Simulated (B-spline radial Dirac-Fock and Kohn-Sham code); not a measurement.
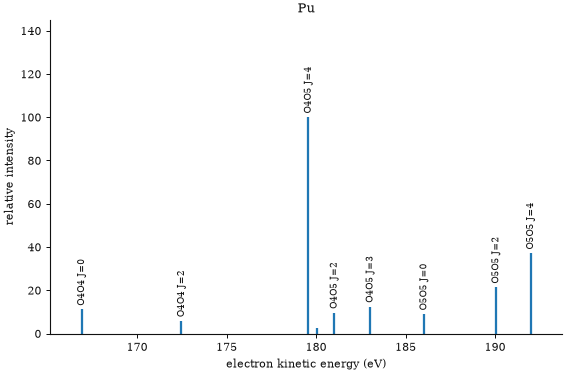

The Auger multiplet of an N7 hole with both final holes in O45, lines labelled by the leading pair of holes and J, as sticks. Kinetic energies count from the vacuum level; very weak lines are left out. Lines are named by their largest jj component, which in light atoms can differ from the customary names. System: neutral Pu, configuration [Rn] 5f6 7s2. The calculation used Dirac–Fock ΔSCF energies in intermediate coupling of the two holes, Coulomb rates, valence shells as spectators (a B-spline radial code).

> Which of the lines shown has the highest kinetic energy, and why?

N7-O5O5 J=4 at 192.0 eV: its two-hole final state is the least tightly bound of those shown, so the most energy is left to the electron.

> Which line is strongest?

N7-O4O5 J=4 at 179.6 eV, 48 % of the multiplet.
